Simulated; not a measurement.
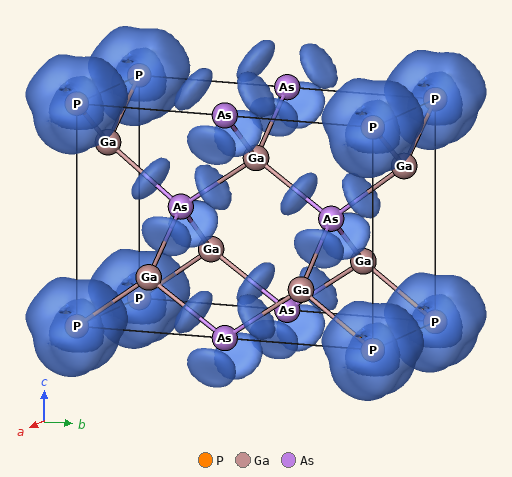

*Ga4As3P. Isosurface of the electron localisation function at 0.7 (blue), seen slightly off an axis. Only the valence region is drawn (cores and ρ < 0.01 e/Å³ removed). Sticks mark near contacts.*

Space group Pmm2; started from the ordered alloy on zincblende lattice prototype, which need not be the ambient phase.

Computed with DFT, PBE, plane waves, PAW.

In a PAW calculation such maps are meaningful between the atoms, not at the nuclei.

The calculation's input:

```
crystal:
  lattice:
    - [3.8317776295, 0.0, 0.0]
    - [0.0, 7.6635552589, 0.0]
    - [0.0, 0.0, 5.4189518916]
  atoms:
    - { symbol: P, position: [0.0, 0.0, 0.0] }
    - { symbol: Ga, position: [0.5, 0.0, 0.75] }
    - { symbol: As, position: [0.5, 0.75, 0.5] }
    - { symbol: Ga, position: [0.0, 0.75, 0.25] }
    - { symbol: As, position: [0.0, 0.5, 0.0] }
    - { symbol: Ga, position: [0.5, 0.5, 0.75] }
    - { symbol: As, position: [0.5, 0.25, 0.5] }
    - { symbol: Ga, position: [0.0, 0.25, 0.25] }
kpoints:
  mp_grid: { grid: [6, 4, 4] }
hamiltonian:
  xc: pbe
scf:
  occupations: { method: fermi_dirac, width: 0.02 }
relax:
  f_tol: 0.005
  cell: {}
output:
  write_density: true
  write_potential: true
  elf: true
  volumetric_format: npy
```

Launched as:

```sh
dft run input.yaml --threads 4 --pin off --max-ram 6451MiB --backend cpu --events-out ev --progress --plain --runs-dir out
```

Below, planes, directions and counts refer to the conventional cell (a = 4.02 Å, b = 8.04 Å, c = 5.68 Å, α = 90.00°, β = 90.00°, γ = 90.00°).

The fields are those of the run's last geometry, not of the input's.

Identify the bonds, lone pairs and shells in this picture.

Answer. The surface consists of twelve regions between bonded As–Ga atoms (shared pairs) and one region on P in which the atom's valence shell and bonds are merged, counted in one cell of 8 atoms. Any copies at cell faces, edges or corners count once.

Values along some short contacts:
Ga–P (2.40 Å): the ELF peaks at about 0.90 in the valence shell of P, 0.9 Å from its nucleus, and is about 0.75 at the midpoint. Ga–As (2.47 Å): the ELF peaks at about 0.80 between the atoms: localised, covalent bonding.

Time and hardware: the PBE relaxation behind this (8 atoms in its input) took 76 s of wall time on 4 threads of Arm Neoverse V2, with a peak memory of 0.74 GiB. The host was shared, so the time is rough. The program was a development build.
